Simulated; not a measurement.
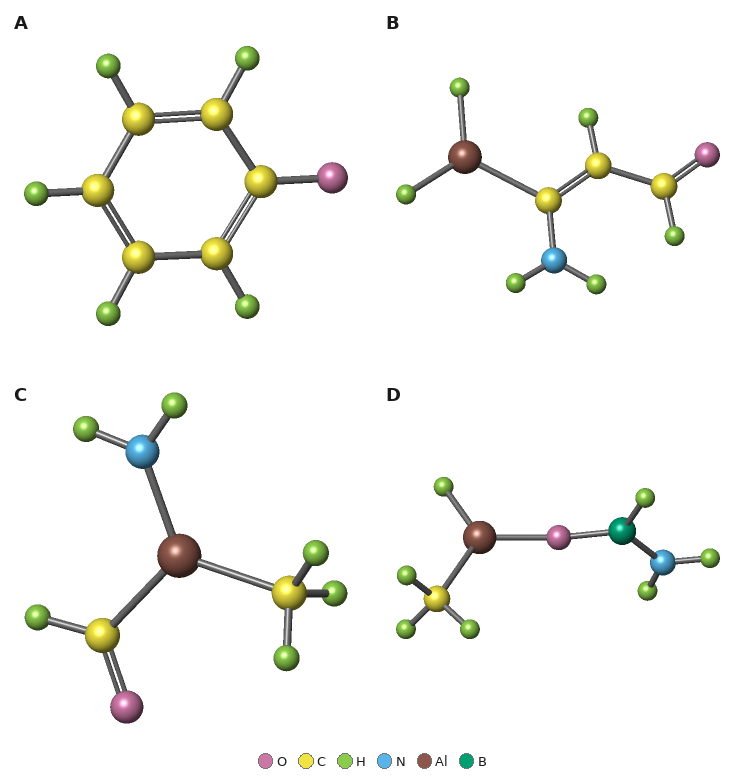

Figure made from data computed with an electronic-structure code.

Which panel belongs to which SMILES?
(1) [CH3][Al]([NH2])[CH]=O
(2) N/[C]([AlH2])=C\C=O
(3) [CH3][AlH][O]BN
(4) [O-]c1ccccc1

Answer. A is (4), B is (2), C is (1), D is (3).

Run times: 4 timed runs behind this (inputs of 11 to 12 atoms) took 12 s to 3.1 min of wall time each, on 4 threads of Arm Neoverse V1 or Intel Xeon Platinum 8488C. The hosts were shared with other jobs. The program was a development build.
